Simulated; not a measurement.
**Current across vacuum gaps: W(110) / 4.75 Å vacuum / W(110) and others**

Wanted: the decay constant and apparent barrier from a series of gaps about W(110) / 4.75 Å vacuum / W(110).

Main program and level: unnamed code; plane-wave DFT, LDA, PAW files; density and current solved under bias between two reservoirs (Landauer), atoms on ideal sites; PAW set soft_1.

## (1) Set-up

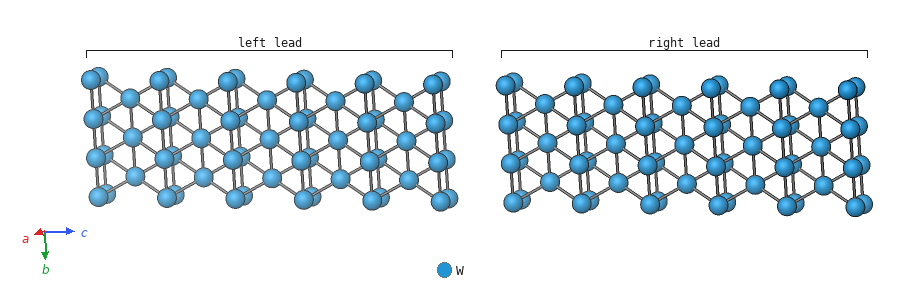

Start, viewed from the side, with the c axis across the page; tungsten blue. 1×3×1 cells are drawn. Some periodic images of atoms are drawn too.

The cell holds 22 atoms: 22 W. Its edges and angles: a = 2.741 Å, b = 2.741 Å, c = 63.507 Å, α = 90.0°, β = 90.0°, γ = 109.5°. It derives from W. Regions: left lead, 11 atoms (11 W); right lead, 11 atoms (11 W). Vacuum lies along c.

## (2) Gap of 4.75 Å

The density is solved on a 7×7 mesh with one point along the slab's normal, since vacuum closes the cell; the transmission takes a finer 16×16 mesh, because tunnelling weighs small parts of the zone. The current is taken at 300 K, and the energy step of 0.036 eV resolves that Fermi function; the density is filled with the wider smearing of 0.1 eV, which the coarser mesh needs. The outer part of each lead acts as a reservoir.

File input.yaml:

```yaml
crystal:
  lattice:
    - [1.5824, -2.2378515411, 0.0]
    - [1.5824, 2.2378515411, 0.0]
    - [0.0, 0.0, 63.507030822]
  atoms:
    - { symbol: W, position: [0.0, 0.0, 0.1102240163] }
    - { symbol: W, position: [0.5, 0.5, 0.1454618713] }
    - { symbol: W, position: [0.0, 0.0, 0.1806997262] }
    - { symbol: W, position: [0.5, 0.5, 0.2159375812] }
    - { symbol: W, position: [0.0, 0.0, 0.2511754361] }
    - { symbol: W, position: [0.5, 0.5, 0.2864132911] }
    - { symbol: W, position: [0.0, 0.0, 0.3216511461] }
    - { symbol: W, position: [0.5, 0.5, 0.356889001] }
    - { symbol: W, position: [0.0, 0.0, 0.392126856] }
    - { symbol: W, position: [0.5, 0.5, 0.4273647109] }
    - { symbol: W, position: [0.0, 0.0, 0.4626025659] }
    - { symbol: W, position: [0.0, 0.0, 0.5373974341] }
    - { symbol: W, position: [0.5, 0.5, 0.5726352891] }
    - { symbol: W, position: [0.0, 0.0, 0.607873144] }
    - { symbol: W, position: [0.5, 0.5, 0.643110999] }
    - { symbol: W, position: [0.0, 0.0, 0.6783488539] }
    - { symbol: W, position: [0.5, 0.5, 0.7135867089] }
    - { symbol: W, position: [0.0, 0.0, 0.7488245639] }
    - { symbol: W, position: [0.5, 0.5, 0.7840624188] }
    - { symbol: W, position: [0.0, 0.0, 0.8193002738] }
    - { symbol: W, position: [0.5, 0.5, 0.8545381287] }
    - { symbol: W, position: [0.0, 0.0, 0.8897759837] }
kpoints:
  mp_grid: { grid: [7, 7, 1] }
hamiltonian:
  xc: lda
  pseudopotentials: { kind: paw, paw: { folder: soft_1 }, xc_functional: pbe }
scf:
  occupations: { method: fermi_dirac, width: 0.1 }
  max_iter: 80
output:
  current_voltage:
    leads: [[4, 6], [15, 17]]
    bias: [0.6]
    kmesh: [16, 16]
    de: 0.036
    electrode_ends: [10, 11]
  write_potential: true
  write_density: true
  volumetric_format: npy
  elf: true
```

The run is started by

```console
> dft run input.yaml --threads 4 --pin off --max-ram 15360MiB --backend cpu --events-out ev --progress --plain --runs-dir out
```

Numbers of over 12 decimals in the logs are rounded to 6 here.

Output:

```text
Engine: dft, x86_64-unknown-linux-gnu
Pseudopotentials: kind: paw
Pseudopotential: W, paw, valence charge 14, recommended cutoff 420 eV (normal), soft_1/W.paw
Functional definition: SPW92
  exchange = slater_x
  correlation = pw_c
Crystal: 22 atoms, lattice volume = 449.779 Å³
Basis set: ecut = 420 eV, 8951 PW (Γ)
Bands: 185, of which v1, the nominal top of the filled ones, is band 154 counted from 1 (153 counted from 0)
Symmetry: 8 space group operations
Space group: Cmmm (ITA 65), of the structure as read, at distance tolerance 7.7e-5 Å
k-points: 16 of 49
Non-local potential: W, projectors of the file, l = 0: 3, l = 1: 2, l = 2: 2, l = 3: 1
PAW form: soft (Blöchl's): semilocal exchange-correlation on the pseudo side does not see the compensation charge
PAW frozen core: W, regenerated for the run's functional, and the local potential with it (the file was generated under x = pbe(κ = 0.804, μ = 0.219515), c = pbe(β = 0.066725))
PAW one-centre angular grid: W, 590 points (default); XC on 64 Gauss nodes
Initial density: superposition of atomic densities (neutral atoms: chi_scale 0, normalization atom)
Initial wavefunctions: pseudopotential atomic-orbital guess
Functional: x = slater, c = lda
SCF iter   1: F=—  HF=-222875.090240 eV  |F-HF|=—  |Δ(HF+E_count)|=         —  Δρ=5.73e-2  dr2=1.31e2  ethr=3.10e-3  ⟨swp⟩=8.0  Hψ=13062  notcnv=0
preconditioner: auto → LDOS  [metal: Δε(μ)=0.003 eV  Ē_g=5.284 eV  σ=0.100 eV  W_gap=0.01  n_scr=118 (ndim 8)  ℏωp=20.1 eV  f_vac=0.181  D(μ)=15.99/eV (n_scr^D=110)  β→1.0]
SCF iter   2: F=—  HF=-222870.080511 eV  |F-HF|=—  |Δ(HF+E_count)|=    5.01e0  Δρ=2.94e-2  dr2=3.61e1  ethr=3.10e-3  ⟨swp⟩=4.3  Hψ=7402  notcnv=0  defer=29
SCF iter   3: F=—  HF=-222868.195053 eV  |F-HF|=—  |Δ(HF+E_count)|=    1.89e0  Δρ=6.57e-3  dr2=5.07e-1  ethr=3.10e-3  ⟨swp⟩=3.4  Hψ=6066  notcnv=0  defer=26
SCF iter   4: F=—  HF=-222868.088510 eV  |F-HF|=—  |Δ(HF+E_count)|=   1.07e-1  Δρ=2.49e-3  dr2=9.02e-2  ethr=1.65e-4  ⟨swp⟩=3.1  Hψ=6164  notcnv=0  defer=12
SCF iter   5: F=—  HF=-222868.074379 eV  |F-HF|=—  |Δ(HF+E_count)|=   1.41e-2  Δρ=8.27e-4  dr2=1.04e-2  ethr=2.93e-5  ⟨swp⟩=2.3  Hψ=4499  notcnv=0  defer=12
SCF iter   6: F=—  HF=-222868.074058 eV  |F-HF|=—  |Δ(HF+E_count)|=   3.21e-4  Δρ=2.40e-4  dr2=5.00e-4  ethr=3.39e-6  ⟨swp⟩=2.2  Hψ=4211  notcnv=0  defer=12
SCF iter   7: F=—  HF=-222868.074084 eV  |F-HF|=—  |Δ(HF+E_count)|=   2.62e-5  Δρ=7.77e-5  dr2=6.16e-5  ethr=1.62e-7  ⟨swp⟩=2.9  Hψ=4934  notcnv=0  defer=12
SCF iter   8: F=—  HF=-222868.074796 eV  |F-HF|=—  |Δ(HF+E_count)|=   7.12e-4  Δρ=2.27e-5  dr2=6.23e-6  ethr=2.00e-8  ⟨swp⟩=2.9  Hψ=5022  notcnv=0  defer=12
SCF iter   9: F=—  HF=-222868.074796 eV  |F-HF|=—  |Δ(HF+E_count)|=   4.46e-7  Δρ=7.40e-6  dr2=5.63e-7  ethr=2.02e-9  ⟨swp⟩=2.8  Hψ=4911  notcnv=0  defer=12
SCF iter  10: F=-222868.074796 eV  HF=-222868.074796 eV  |F-HF|=4.31e-9  |Δ(HF+E_count)|=   8.20e-8  Δρ=2.36e-6  dr2=3.98e-8  ethr=3.25e-11  ⟨swp⟩=16.1  Hψ=9404  notcnv=0
SCF 1 converged in 10 iterations: F = -222868.074796 eV  dr2 = 3.98e-8
  greatest PAW one-centre occupation: 0.999 electrons in one spin orbital (limit 2), on the W atom at site 14 (counted from 0), in its partial waves of l = 0
bias +0 V, iteration  1: dr2 6.84e-3 eV, mean Fermi level 16.0267 eV
bias +0 V, iteration  2: dr2 4.56e-4 eV, mean Fermi level 16.0291 eV
bias +0 V, iteration  3: dr2 9.68e-5 eV, mean Fermi level 16.0290 eV
bias +0 V, iteration  4: dr2 3.23e-6 eV, mean Fermi level 16.0292 eV
bias +0 V, iteration  5: dr2 2.55e-7 eV, mean Fermi level 16.0293 eV
bias +0 V, iteration  6: dr2 3.30e-8 eV, mean Fermi level 16.0294 eV
bias +0.6 V, iteration  1: dr2 3.19e2 eV, mean Fermi level 16.0129 eV
bias +0.6 V, iteration  2: dr2 4.89e1 eV, mean Fermi level 16.0326 eV
bias +0.6 V, iteration  3: dr2 6.19e0 eV, mean Fermi level 16.0336 eV
bias +0.6 V, iteration  4: dr2 1.24e-2 eV, mean Fermi level 16.0333 eV
bias +0.6 V, iteration  5: dr2 1.67e-3 eV, mean Fermi level 16.0337 eV
bias +0.6 V, iteration  6: dr2 2.50e-4 eV, mean Fermi level 16.0338 eV
bias +0.6 V, iteration  7: dr2 5.72e-6 eV, mean Fermi level 16.0338 eV
bias +0.6 V, iteration  8: dr2 2.20e-6 eV, mean Fermi level 16.0338 eV
bias +0.6 V, iteration  9: dr2 5.90e-7 eV, mean Fermi level 16.0338 eV
bias +0.6 V, iteration 10: dr2 1.75e-8 eV, mean Fermi level 16.0339 eV
transmission: 250 of 2482 steps passed
transmission: 504 of 2482 steps passed
[...]
transmission: 2482 of 2482 steps passed
WARN: The output density's exchange-correlation potential varies sharply where the density is thin. Do not read a vacuum level from v_tot or v_xc, or from such a field of the output density. On a cell that repeats whose density bears no net charge and no dipole along the vacuum's axis use v_es (v_loc + v_h of the components); under efield.dipole_correction with no amplitude use v_es + v_field, which holds any externa [...]
SCF converged after 10 iterations
Free energy (F): -222868.074796 eV
Harris-Foulkes:  -222868.074796 eV  (|F-HF|=4.31e-9)
Internal energy: -222867.575523 eV  (E = F + TS)
E sigma→0 (E₀):  -222867.825159 eV
Entropy (-TS):   -0.499273 eV (-22.694 meV/atom)
Fermi energy:    16.026696 eV
--- Per-component energies (eV) ---
  E_band       = -3806.353306
  E_kinetic    = 9272.535664
  E_local      = -380965.628169  (includes V_loc(G=0)·N_el)
  E_nonlocal   = -430.544634
  E_hartree    = 188542.216469
  E_xc         = -5840.009472
  E_vxc        = -5081.196028  (∫ρ·V_xc dr)
  E_paw        = -183139.567354  (= ΣΔE_a)
  E_vpaw       = -3685.945141  (= ΣTr[D̂ρ^β])
  E_aug_tail   = 0.003211  (compensation charges beyond the density's cutoff)
  E_ewald      = 149687.187277
  E_core_change = 6.231486  (= ΣΔE_core)
  E_smearing   = -0.499273  (= −TS)
  E_closure    = -0.000000  (closes the sum)
  Σ components = -222868.074796   (vs F -222868.074796, Δ=0.00e0)
--- Band table (eV; the first three rows and the last of 16) ---
  k-point 0: bands = [... 150 lower, 15.0750, 15.0752, 15.0847, 15.3504, 15.5145, 15.5149, 15.7144, 16.0506, ... 27 higher]
  k-point 1: bands = [... 150 lower, 15.2110, 15.2568, 15.3150, 15.3271, 15.3381, 15.5545, 15.5722, 15.7144, ... 27 higher]
  k-point 2: bands = [... 150 lower, 14.5138, 14.7216, 14.7216, 14.8922, 16.7752, 17.1247, 17.1248, 17.2094, ... 27 higher]
  k-point 15: bands = [... 150 lower, 16.6808, 16.7873, 16.8627, 16.8865, 16.9795, 17.0578, 17.3679, 17.4099, ... 27 higher]
--- Current–voltage curve ---
  leads      : [4, 6] from 7.00 to 29.38 and [15, 17] from 34.13 to 56.51 Å, reservoirs outside 21.24 and 42.27
  electrodes : end at 29.38 and 34.13 Å
  density    : 349 bands, filled at a thermal energy of 1.000e-1 eV; current at 300 K
  bias (V)   current (A)   every other point   every other energy   edges, levels   drop (V)   electrons moved   misfit (meV)   iterations
        +0      0.0000e0            0.0000e0             0.0000e0        0.0000e0     +0.000            0.00e0           37.9   6
      +0.6     4.3327e-6           4.3888e-6            4.3280e-6       5.3516e-8     +0.533           5.62e-3           78.5   10
  At 0 V the conductance is 1.0754e-5 S, 1.5185e14 S/m².
```

Run time: 5.2 min. Hardware: 4 threads of Intel Xeon Platinum 8488C (Sapphire Rapids), shared host; peak memory 5.7 GiB.

The column dr2 measures how far the density is from self-consistency, as an energy; F and HF (Harris–Foulkes) agree once it is small.

This step gave:

```yaml
free_energy: -222868.0748 eV
energy_at_zero_smearing: -222867.8252 eV
fermi_energy: 16.03 eV
conductance_at_0_v: 1.52e14 S/m²
conductance_at_0_v_per_cell: 0.1388 G₀
current_at_0p6_v: 4.33e-6 A
voltage_drop_at_0p6_v: 0.5331 V
cell_area: 7.082 Å²
i_v_at_the_lowest_positive_bias_per_cell: 0.09320 G₀
```

Cell area 7.082 Å². Current through one cell, I against bias:

```csv
bias (V),"current through one cell, I (μA)"
0.000,0
0.600,4.33
```

Curves for up to five of the biases; the window between the two Fermi levels is ±V/2. The transmission per spin, zone mean by energy, zero at the mean Fermi level; read off at these points:

```csv
energy (eV),0 V,0.6 V
-0.576,-,0.0522
-0.504,-,0.0557
-0.396,-,0.0788
-0.324,-,0.0776
-0.216,0.0955,0.0650
-0.144,0.101,0.0741
-0.036,0.110,0.0745
0.000,0.146,0.0821
0.036,0.163,0.104
0.144,0.188,0.0887
0.216,0.225,0.122
0.324,-,0.198
0.396,-,0.192
0.504,-,0.223
0.576,-,0.183
```

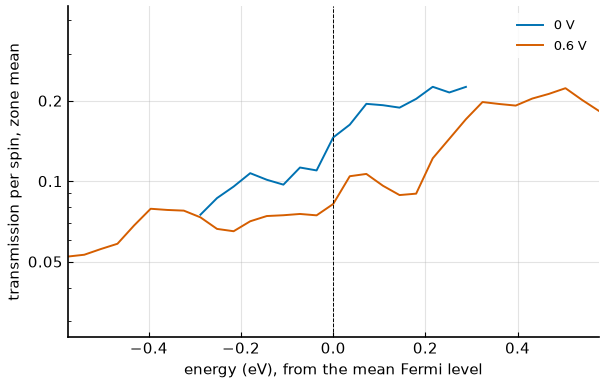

Transmission per spin, zone mean against energy.

Open channels of the leads at 0 V, zone mean against energy, zero at the Fermi level:

```csv
energy (eV),channels left,channels right
-0.288,0.672,0.672
-0.252,0.672,0.672
-0.216,0.688,0.688
-0.180,0.688,0.688
-0.144,0.703,0.703
-0.108,0.719,0.719
-0.072,0.719,0.719
-0.036,0.859,0.859
0.000,0.883,0.883
0.036,0.875,0.875
0.072,0.969,0.969
0.108,0.984,0.984
0.144,1.05,1.05
0.180,1.06,1.06
0.216,1.16,1.16
0.252,1.21,1.21
0.288,1.23,1.23
```

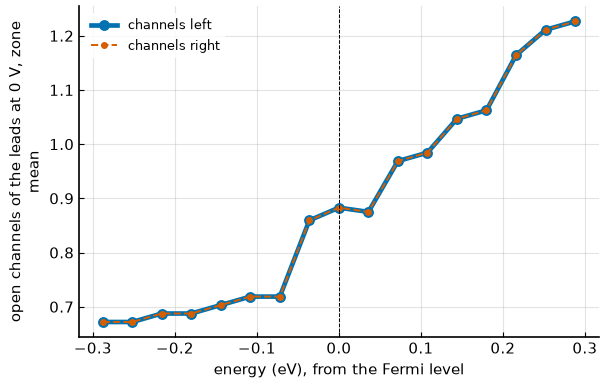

Open channels of the leads at 0 V, zone mean, plotted against energy.

Table of Hartree potential energy less that at 0 V, planar mean, 0.6 V by z:

```csv
z (Å),"Hartree potential energy less that at 0 V, planar mean, 0.6 V (eV)"
0,0.0062
5,0.288
10,0.305
15,0.293
20,0.277
25,0.261
30,0.214
35,-0.237
40,-0.256
45,-0.273
50,-0.293
55,-0.296
60,-0.201
```

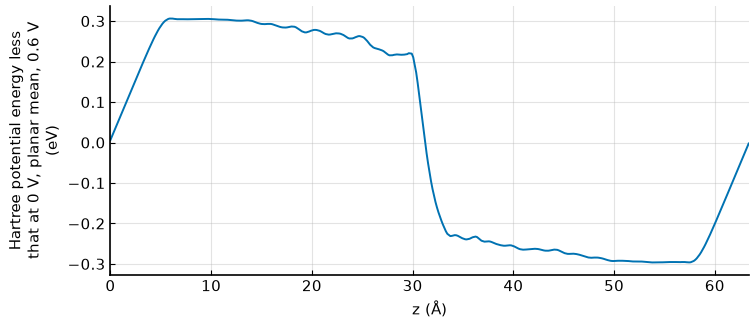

Hartree potential energy less that at 0 V, planar mean, 0.6 V against z.

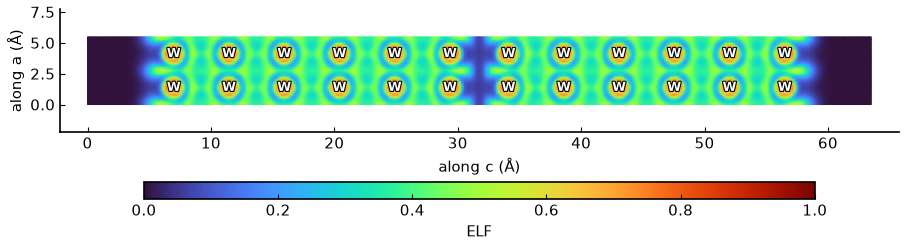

ELF in the ca plane at fractional y = 0.000, with atoms of W within 0.2 Å of it. It is the smooth field of the valence electrons, not physical close to the nuclei. The map starts off the cell's origin, so that atoms lie inside it.

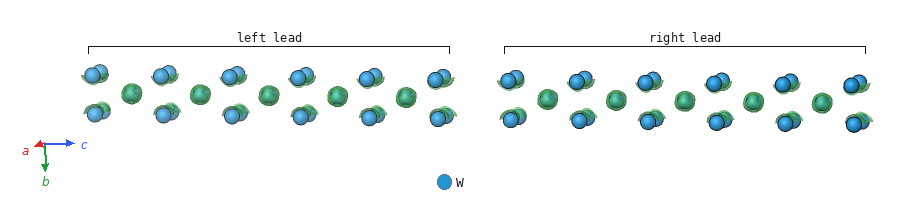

Surface of ELF = 0.67.

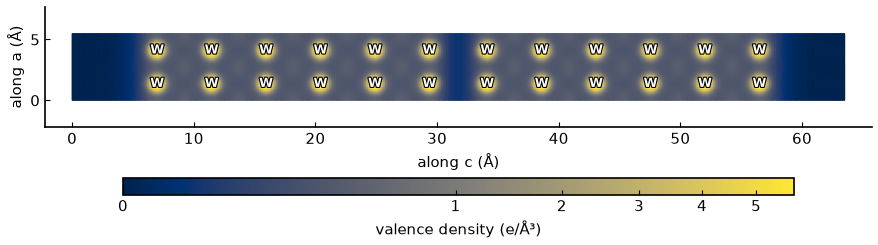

Valence density in the ca plane at fractional y = 0.000, with atoms of W within 0.2 Å of it. It is the smooth field of the valence electrons, not physical close to the nuclei. The map starts off the cell's origin, so that atoms lie inside it. The colour scale is stretched toward low values.

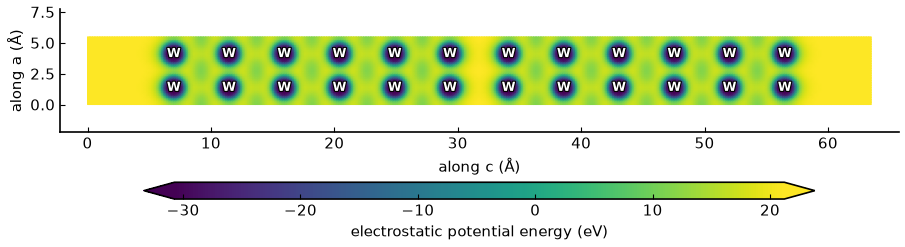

Electrostatic potential energy in the ca plane at fractional y = 0.000, with atoms of W within 0.2 Å of it. With pseudopotentials it is smooth inside the atoms' cores, unlike the true potential. The map starts off the cell's origin, so that atoms lie inside it.

I/V at 0.6 V is 0.09320 G0 per cell. The conductance at 0 V is 1.5 times that: the 0 V transmission averaged over ±0.3 eV is 0.15; the step from there to 0.093 is the change of the transmission under bias.

By hand: at 0.6 V the transmission averages 0.0928 per spin between −V/2 and V/2, so I ≈ G0 T V = 7.748×10⁻⁵ S × 0.0928 × 0.6 V = 4.3e-6 A, against 4.3e-6 A from the program's sum.

## (3) The sweep at 6.5 Å, gap 6.5 A, plane to plane

The gap changes to 6.5 Å.

The cell differs from the one that the last finished run ended in (c 63.507 → 65.257 Å).

File input.yaml:

```yaml
crystal:
  lattice:
    - [1.5824, -2.2378515411, 0.0]
    - [1.5824, 2.2378515411, 0.0]
    - [0.0, 0.0, 65.257030822]
  atoms:
    - { symbol: W, position: [0.0, 0.0, 0.1072681351] }
    - { symbol: W, position: [0.5, 0.5, 0.1415610153] }
    - { symbol: W, position: [0.0, 0.0, 0.1758538956] }
    - { symbol: W, position: [0.5, 0.5, 0.2101467758] }
    - { symbol: W, position: [0.0, 0.0, 0.244439656] }
    - { symbol: W, position: [0.5, 0.5, 0.2787325362] }
    - { symbol: W, position: [0.0, 0.0, 0.3130254164] }
    - { symbol: W, position: [0.5, 0.5, 0.3473182966] }
    - { symbol: W, position: [0.0, 0.0, 0.3816111768] }
    - { symbol: W, position: [0.5, 0.5, 0.415904057] }
    - { symbol: W, position: [0.0, 0.0, 0.4501969373] }
    - { symbol: W, position: [0.0, 0.0, 0.5498030627] }
    - { symbol: W, position: [0.5, 0.5, 0.584095943] }
    - { symbol: W, position: [0.0, 0.0, 0.6183888232] }
    - { symbol: W, position: [0.5, 0.5, 0.6526817034] }
    - { symbol: W, position: [0.0, 0.0, 0.6869745836] }
    - { symbol: W, position: [0.5, 0.5, 0.7212674638] }
    - { symbol: W, position: [0.0, 0.0, 0.755560344] }
    - { symbol: W, position: [0.5, 0.5, 0.7898532242] }
    - { symbol: W, position: [0.0, 0.0, 0.8241461044] }
    - { symbol: W, position: [0.5, 0.5, 0.8584389847] }
    - { symbol: W, position: [0.0, 0.0, 0.8927318649] }
kpoints:
  mp_grid: { grid: [7, 7, 1] }
hamiltonian:
  xc: lda
  pseudopotentials: { kind: paw, paw: { folder: soft_1 }, xc_functional: pbe }
scf:
  occupations: { method: fermi_dirac, width: 0.1 }
  max_iter: 80
output:
  current_voltage:
    leads: [[4, 6], [15, 17]]
    bias: [0.6]
    kmesh: [16, 16]
    de: 0.036
    electrode_ends: [10, 11]
  write_potential: true
  write_density: true
  volumetric_format: npy
```

Output:

```text
[...]
Crystal: 22 atoms, lattice volume = 462.173 Å³
Basis set: ecut = 420 eV, 9189 PW (Γ)
Bands: 185, of which v1, the nominal top of the filled ones, is band 154 counted from 1 (153 counted from 0)
Symmetry: 8 space group operations
[...]
k-points: 16 of 49
[...]
k-point 2: bands = [... 150 lower, 14.1323, 14.1550, 14.1550, 14.1771, 16.4917, 16.5575, 16.5585, 16.6129, ... 27 higher]
  k-point 15: bands = [... 150 lower, 16.1665, 16.1763, 16.3073, 16.3090, 16.4435, 16.4501, 16.8230, 16.8253, ... 27 higher]
--- Current–voltage curve ---
[...]
electrodes : end at 29.38 and 35.88 Å
  density    : 344 bands, filled at a thermal energy of 1.000e-1 eV; current at 300 K
[...]
At 0 V the conductance is 3.8064e-6 S, 5.3744e13 S/m².
[key lines of the parts left out:]
SCF converged after 10 iterations
Free energy (F): -222867.927861 eV
Fermi energy:    15.459480 eV
```

The job ended after 5.2 min (4 threads; peak memory 5.3 GiB; 19 min of CPU time).

This step gave:

- free energy: -222867.9279 eV
- energy at zero smearing: -222867.6762 eV
- Fermi energy: 15.46 eV
- conductance at 0 V: 5.37e13 S/m²
- conductance at 0 V per cell: 0.04913 G₀
- current at 0.6 V: 8.37e-7 A
- voltage drop at 0.6 V: 0.5870 V
- I/V at the lowest positive bias, per cell: 0.01801 G₀

Cell area 7.082 Å². Table of current through one cell, I by bias:

```csv
bias (V),"current through one cell, I (μA)"
0.000,0
0.600,0.837
```

I/V at 0.6 V is 0.01801 G0 per cell, against 0.09320 at 4.75 Å. The conductance at 0 V is 2.7 times that: the 0 V transmission averaged over ±0.3 eV is 0.037; the step from there to 0.018 is the change of the transmission under bias.

(Part 1 of 2 ends here.)

[Logs are printed without paths, hosts, clocks, repeated set-up lines and the standing remarks that a program may print on its own settings, such as how far it seeks lower states.]

[Hosts, paths, dates, database ids (printed as entryN), source tags and the programs' standing remarks are cut or masked in the printed files.]
